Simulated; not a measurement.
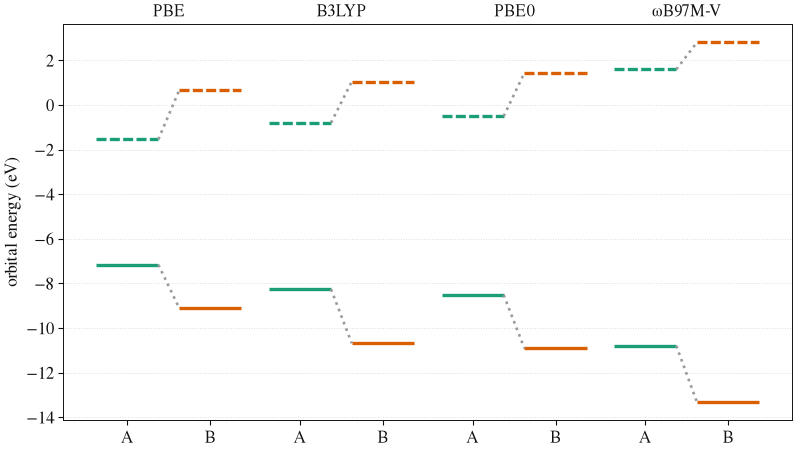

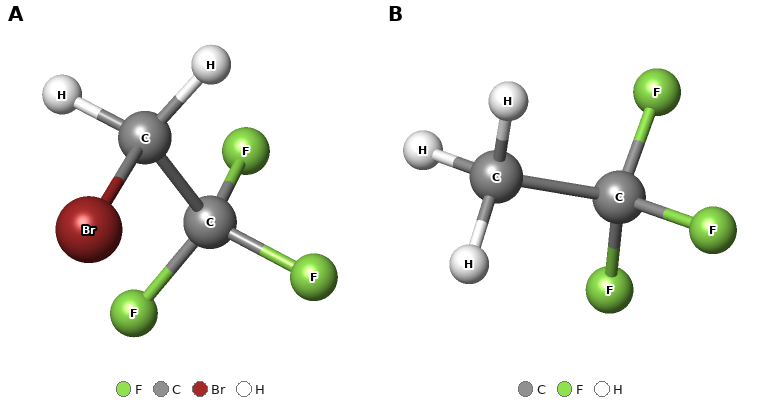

One change: A, C₂H₂BrF₃ (SMILES FC(F)(F)CBr), becomes B, C₂H₃F₃ (SMILES CC(F)(F)F). Br on C is replaced by H. HOMO (solid) and LUMO (dashed) computed in def2-TZVPP at PBE0-D4/def2-TZVP geometries, both minima by their frequencies, gas phase. Empty levels above zero depend strongly on the basis.

What does the change do to HOMO and LUMO?

PBE: the HOMO falls by 1.93 eV, the LUMO rises by 2.20 eV, and the separation goes from 5.63 to 9.75 eV. B3LYP: the HOMO falls by 2.42 eV, the LUMO rises by 1.85 eV, and the separation goes from 7.46 to 11.73 eV. PBE0: the HOMO falls by 2.39 eV, the LUMO rises by 1.94 eV, and the separation goes from 8.02 to 12.35 eV. ωB97M-V: the HOMO falls by 2.54 eV, the LUMO rises by 1.22 eV, and the separation goes from 12.40 to 16.15 eV.

Do the functionals agree on the effect?

They agree on the direction for both levels; the HOMO shift lies between −2.54 and −1.93 eV and the LUMO shift between 1.22 and 2.20 eV, while the separations themselves differ by up to 6.8 eV between functionals.
